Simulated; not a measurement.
# Electron–phonon scattering in AlCu in the L11 ordering, part 2 of 5

Each step names its level of theory.

So far. Step 2 (Relaxation): The largest force is now zero by symmetry and the largest stress component 0.024 GPa. Step 3 (Tight relaxation): The largest force is now zero by symmetry and the largest stress component 0.0084 GPa, small enough for phonons.

The structure was built from a prototype and need not be the compound's stable phase.

**4. Phonons: q 2×2×2, k 6×6×6**

Level of this step: DFT PBE, scalar-relativistic, plane waves, PAW.

Couplings are defined for a stable lattice alone, so phonons come first.

Contents of input.yaml:

```yaml
crystal:
  lattice:
    - [3.6864419633, 1.7177202726, 1.7177202726]
    - [1.7177202726, 3.6864419633, 1.7177202726]
    - [1.7177202726, 1.7177202726, 3.6864419633]
  atoms:
    - { symbol: Al, position: [0.0, 0.0, 0.0] }
    - { symbol: Cu, position: [0.5, 0.5, 0.5] }
kpoints:
  mp_grid: { grid: [6, 6, 6] }
hamiltonian:
  xc: pbe
scf:
  occupations: { method: methfessel_paxton, width: 0.2 }
output:
  eigenvalues: true
phonons:
  method: dfpt
  qmesh: [2, 2, 2]
  temperatures: { t_max: 1000, t_step: 50 }
  qpath:
    path:
      - [[0.0, 0.0, 0.0], [0.5, 0.5, 0.5], [0.80786164, 0.19213836, 0.5]]
      - [[0.5, -0.19213836, 0.19213836], [0.5, 0.0, 0.0], [0.0, 0.0, 0.0], [0.34606918, -0.34606918, 0.0]]
      - [[0.65393082, 0.0, 0.34606918], [0.5, 0.0, 0.5], [0.0, 0.0, 0.0]]
    npoints: 10
```

Launch:

```sh
dft run input.yaml --threads 4 --pin off --max-ram 8192MiB --backend cpu --events-out ev --progress --plain --runs-dir out
```

Numbers of over 12 decimals in the logs are rounded to 6 here.

What it wrote:

```text
[...]
Crystal: 2 atoms, lattice volume = 27.603 Å³
Basis set: ecut = 420 eV, 541 PW (Γ), exchange–correlation on 60×60×60 points (8 copies of the dense FFT grid, shifted against one another)
Bands: 15, of which v1, the nominal top of the filled ones, is band 11 counted from 1 (10 counted from 0)
Symmetry: 12 space group operations
k-points: 32 of 216
[...]
SCF iter   1: F=—  HF=-7162.851621 eV  |F-HF|=—  |Δ(HF+E_count)|=         —  Δρ=3.68e-3  dr2=5.27e-3  ethr=1.77e-3  ⟨swp⟩=4.1  Hψ=2146  notcnv=0
[...]
SCF iter   8: F=-7162.850347 eV  HF=-7162.850347 eV  |F-HF|=9.09e-12  |Δ(HF+E_count)|=  3.59e-10  S|Δr|=    0.00e0  Δρ=1.49e-7  dr2=5.15e-12  ethr=1.00e-12  ⟨swp⟩=4.3  Hψ=2391  notcnv=0
SCF 1 converged in 8 iterations: F = -7162.850347 eV  dr2 = 5.15e-12
[...]
SCF iter   1: F=—  HF=-7162.850347 eV  |F-HF|=—  |Δ(HF+E_count)|=         —  Δρ=1.23e-7  dr2=3.39e-12  ethr=3.21e-9  ⟨swp⟩=3.3  Hψ=3620  notcnv=0
eigensolver tolerance schedule: the retry pair's looser diagonalisation over-reported the residual by 208244.88 of it (diagonalisation noise at 0.27 of the residual, at the tolerance the schedule requests for it); recorded, not acted on — ethr = c·dr2/N_el stays at c = 1.0e-1
[...]
SCF iter   2: F=-7162.850347 eV  HF=-7162.850347 eV  |F-HF|=9.09e-13  |Δ(HF+E_count)|=  1.71e-10  S|Δr|=    0.00e0  Δρ=5.48e-8  dr2=3.59e-13  ethr=1.00e-12  ⟨swp⟩=5.6  Hψ=1900  notcnv=0
SCF 2 converged in 2 iterations: F = -7162.850347 eV  dr2 = 3.59e-13
phonons: the bands overlap, so this run is a metal and interpolates without the dipole-dipole term. If the crystal is really an insulator or semiconductor, its LO-TO splitting is missing
NSCF: frozen V_eff on 32 k-points
[...]
DFPT response loops at q = (0, 0, 0) (fractional): preconditioner auto → Kerker (q_TF=auto, 2.627 Å⁻¹) (partly filled bands, converged f_vac=0.000); β = 1.00, the filter's whole step (`scf.mixing.beta` (0.50) is not read by the response loops under this deck's `scf.mixing.preconditioner`; to damp them name `kerker` or `kerker_dos`, under which they read `scf.mixing.beta`, and type it under 1.00, their step now; both keys bind the ground state too); Broyden in place of MSR1
[...]
SCF converged after 8 iterations
Stability not checked: this state was not tested for a lower state beside it, because cold or Methfessel-Paxton smearing, or corrected tetrahedra, fill the levels in a way that the test cannot read (fill_not_monotonic; see scf.lower_state_search)
Free energy (F): -7162.850347 eV
[...]
Internal energy: -7162.846952 eV  (E = F + TS)
E sigma→0 (E₀):  -7162.849499 eV
Entropy (-TS):   -0.003395 eV (-1.698 meV/atom)
Fermi energy:    11.976197 eV
[...]
--- Band table (eV; the first three rows and the last of 32) ---
  k-point 0: bands = [... 7 lower, 8.6900, 9.0134, 9.0134, 9.5145, 12.6593, 25.4865, 25.4865, 25.4983]
  k-point 1: bands = [... 7 lower, 8.5770, 8.8815, 8.9712, 10.5823, 13.3483, 19.5531, 22.8452, 23.8930]
  k-point 2: bands = [... 7 lower, 8.5891, 8.8404, 9.3451, 12.0104, 13.3844, 16.2826, 18.8037, 21.4083]
  k-point 31: bands = [... 7 lower, 8.6879, 8.6879, 9.0379, 9.0379, 20.0012, 22.7238, 24.5042, 24.5042]
--- Phonons (Γ-DFPT): 2 representative perturbations + reference (Σ response iterations 7) ---
  ASR residual: 7.760e-5 → 0.000e0 eV/Å²; symmetrization residual: 8.480e-7 eV/Å²
  ASR residual per site (eV/Å²): 2.27e-5 7.76e-5
  Γ frequencies (cm⁻¹): 0.00 0.00 0.00 169.38 169.38 292.93
--- Phonons (arbitrary-q DFPT): 4 irreducible q on the 2×2×2 mesh ---
  q = [0.0000, 0.0000, 0.0000] (star 1, of the zone-centre solve; hermiticity 5.10e-7, symmetrization 3.64e-12): -0.00 0.00 0.00 169.38 169.38 292.93
  q = [0.0000, 0.0000, -0.5000] (star 3, 4 solved perturbations in 360 linear systems a pass and spin channel, the states on 112 of 216 k-point pairs; hermiticity 3.98e-7, symmetrization 9.92e-13): 98.37 146.50 155.78 216.51 256.51 303.62
[...]
q = [-0.5000, -0.5000, -0.5000] (star 1, 2 solved perturbations on 68 of 216 k-point pairs; hermiticity 2.28e-12, symmetrization 2.26e-12): 95.28 95.28 147.50 147.50 169.16 255.95
  sum rule: each row above includes the acoustic sum rule's correction from the zone centre's row sums; it moved no ω² by more than (0.73 cm⁻¹)²
  mesh force constants: q→R imaginary residual 1.80e-17; ASR residual 7.760e-5 → 0.000e0 eV/Å²; symmetrization residual 1.776e-15 eV/Å²
  interpolated dispersion: 73 rows × 6 modes
  density of states and harmonic sums: on the 26×26×26 q-mesh, interpolated from the force constants of a 2×2×2 supercell (no non-analytic term)
  largest difference from the sums on the solved wave vectors: F 7.12e-2 eV, S 1.04e-4 and C_V 3.23e-5 eV/K
  zero-point energy: 0.068143 eV/cell   skipped modes (ω ≤ 0): 3   left out of the sums: 2.84e-5 of the cell's modes: C_V's classical limit lies that fraction below 3 k_B per atom; for a crystal, a wire or a layer, F and S can be off by more, and a phonons.interpolated_qmesh denser along its periods is the remedy for the sampling
```

It took 14 s on 4 threads of Arm Neoverse V2, shared host; peak memory 0.52 GiB; 52 s of CPU time.

This step gave:

* zero point energy: 0.06814 eV/cell
* share of imaginary modes in the plain interpolation between solved wavevectors: 0
* highest frequency, solved or plainly interpolated: 318.1 cm⁻¹
* Debye temperature (second moment): 367 K

Solved on the 2×2×2 mesh alone; all other wavevectors are interpolated. Phonon branches along the path, in cm⁻¹:

| point | branch 1 | branch 2 | branch 3 | branch 4 | branch 5 | branch 6 |
| --- | --- | --- | --- | --- | --- | --- |
| Γ | 0 | 0 | 0 | 169 | 169 | 293 |
| T | 95 | 95 | 148 | 148 | 169 | 256 |
| H2 | 108 | 128 | 151 | 256 | 275 | 290 |
| jump to H0 | 108 | 128 | 151 | 256 | 275 | 290 |
| L | 98 | 146 | 156 | 216 | 256 | 304 |
| Γ | 0 | 0 | 0 | 169 | 169 | 293 |
| S0 | 108 | 131 | 150 | 262 | 272 | 288 |
| jump to S2 | 108 | 131 | 150 | 262 | 272 | 288 |
| F | 105 | 108 | 145 | 221 | 267 | 318 |
| Γ | 0 | 0 | 0 | 169 | 169 | 293 |

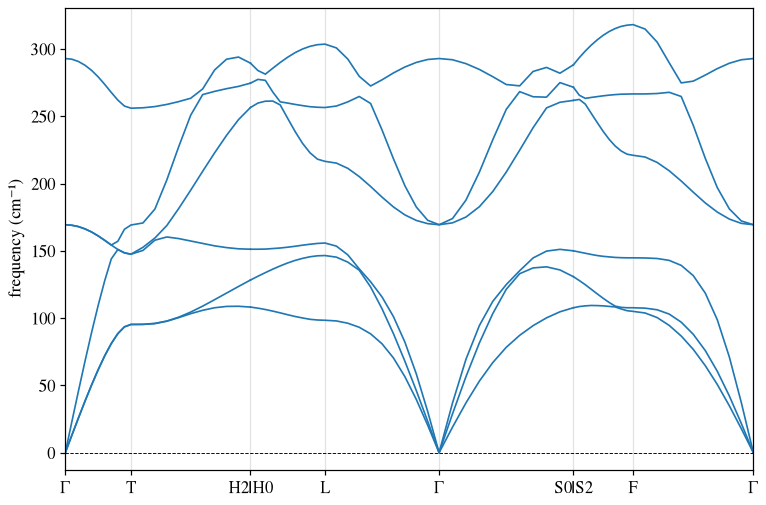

Phonon branches along the path.

Lowest modes at the softest wavevector of the mesh. Modes at q = (0.500, 0.500, 0.500), with each element's share of the kinetic energy:

| mode | frequency (cm⁻¹) | Al % | Cu % |
| --- | --- | --- | --- |
| 1 | 95.3 | 0 | 100 |
| 2 | 95.3 | 0 | 100 |
| 3 | 147.5 | 100 | 0 |
| 4 | 147.5 | 100 | 0 |
| 5 | 169.2 | 0 | 100 |
| 6 | 256.0 | 100 | 0 |

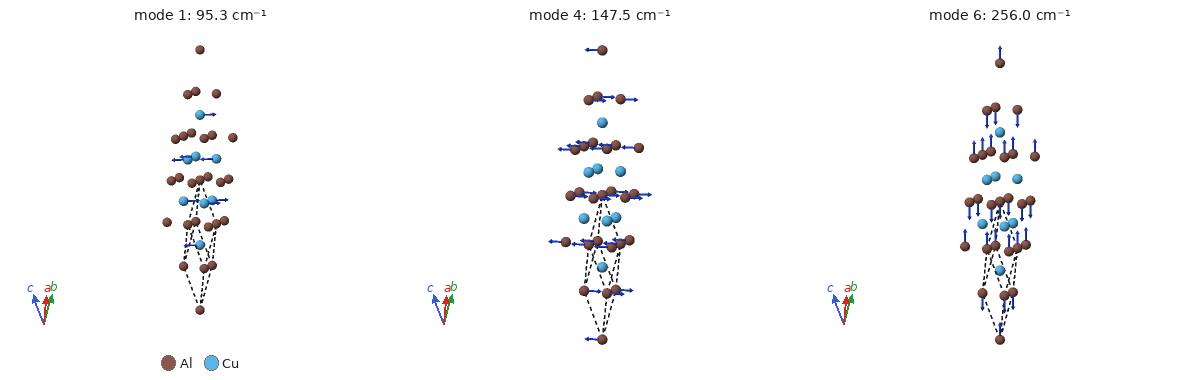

Displacement patterns of modes 1, 4 and 6 at q = (0.500, 0.500, 0.500); arrows are exaggerated. 2×2×2 cells are drawn. The axes are those of the cell as run, not the conventional ones. Some periodic images of atoms are drawn too.

Among the solved wavevectors the lowest mode, translations apart, is 95.3 cm⁻¹, so these are real on this k mesh.

(Continued in part 3 of 5.)

[Logs are printed without paths, hosts, clocks, repeated set-up lines and the standing remarks that a program may print on its own settings, such as how far it seeks lower states.]

[Hosts, paths, dates, database ids (printed as entryN), source tags and the programs' standing remarks are cut or masked in the printed files.]
